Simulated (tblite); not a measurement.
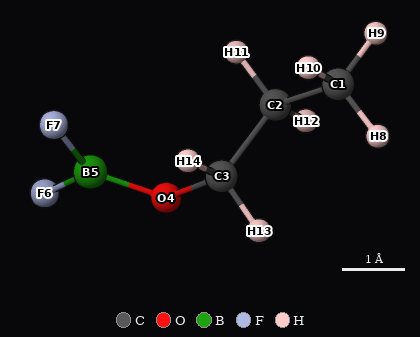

**Figure 1.** The input geometry (ball-and-stick view, seen at a tilt; atoms are numbered from 1 in the order of the input). Bond lengths as drawn: B–F 1.32 to 1.33 Å, B–O 1.31 Å, C–C 1.52 to 1.53 Å, C–H 1.09 Å and C–O 1.42 Å.

# C3H7BF2O: frequency calculation

The run: frequency calculation of C3H7BF2O. Method and program: GFN2-xTB harmonic vibrations, gas phase (tblite 0.8.0).

It belongs to a series of runs on one base structure; here: H on C replaced by CH3.

### The input
```
{"job": {"kind": "ir", "xc": "GFN2-xTB", "basis": "xTB"}, "charge": 0, "multiplicity": 1}
C     -2.061195    -0.004085    -0.328585
C     -0.659949    -0.573366    -0.147506
C      0.407177     0.484249    -0.420933
O      1.710349    -0.082095    -0.318064
B      2.465344    -0.033341     0.757146
F      3.644832    -0.626162     0.761873
F      2.140040     0.599612     1.881446
H     -2.200434     0.354288    -1.345586
H     -2.805394    -0.770170    -0.129065
H     -2.228910     0.825063     0.354526
H     -0.534018    -0.940478     0.873108
H     -0.503935    -1.411544    -0.828583
H      0.321005     0.860664    -1.444341
H      0.304410     1.316893     0.282528
```

The first line tells a small driver script what to run in tblite; the rest is the geometry in Å.

Machine: 1 CPU thread, shared host.

Launch command:
```bash
OMP_NUM_THREADS=1 python <driver script> task.json out
```

### Output
```
mode    cm-1     km/mol
  1      23.2      0.25
  2      70.9      0.24
  3      95.8      0.32
  4     193.4      4.75
  5     227.8      0.23
  6     291.9      0.51
  7     344.3     10.31
  8     444.2     13.60
  9     516.5     22.73
 10     545.4    130.60
 11     787.6      5.88
 12     806.7     14.32
 13     905.5      1.89
 14     931.9     11.33
 15    1064.0     60.96
 16    1092.6      5.11
 17    1121.4      0.81
 18    1157.4      1.89
 19    1228.9      5.93
 20    1262.8     95.41
 21    1265.7    314.56
 22    1293.5     12.33
 23    1347.7     51.31
 24    1413.8      2.30
 25    1422.6    680.74
 26    1464.3     40.16
 27    1488.9      0.59
 28    1498.2      4.58
 29    1500.4      3.57
 30    2930.9     23.47
 31    2947.1     16.08
 32    2985.4     31.98
 33    2998.3     22.98
 34    3041.4     43.21
 35    3044.0     34.28
 36    3052.5     22.06
```

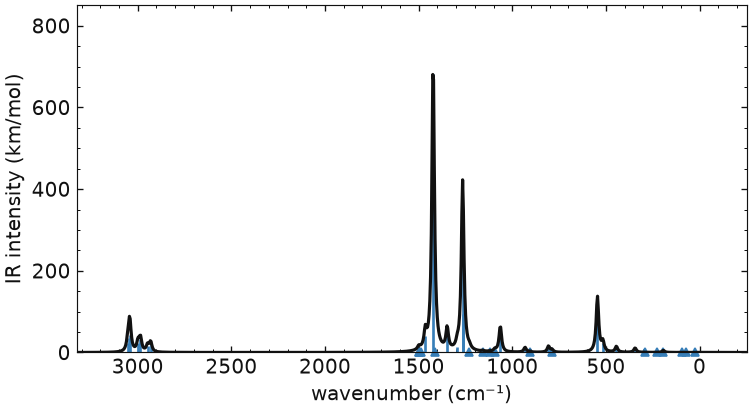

**Figure 2.** Harmonic infrared spectrum, unscaled: sticks (degenerate modes added up, dark ones marked on the axis) with a Lorentzian envelope of 16 cm⁻¹ full width, scaled to the tallest stick. 36 modes from 23 to 3052 cm⁻¹, none imaginary. The strongest line is at 1423 cm⁻¹ (681 km/mol).

### Summary

- outcome: converged
- total energy: −677.7596 eV
- zero-point energy: 66.9140 kcal/mol
- peak memory: 0.18 GiB

The GFN2-xTB harmonic vibrations run behind this (14 atoms in its input) took 0.25 s of wall time on one thread of Arm Neoverse V2. The machine was shared, so the time is rough.
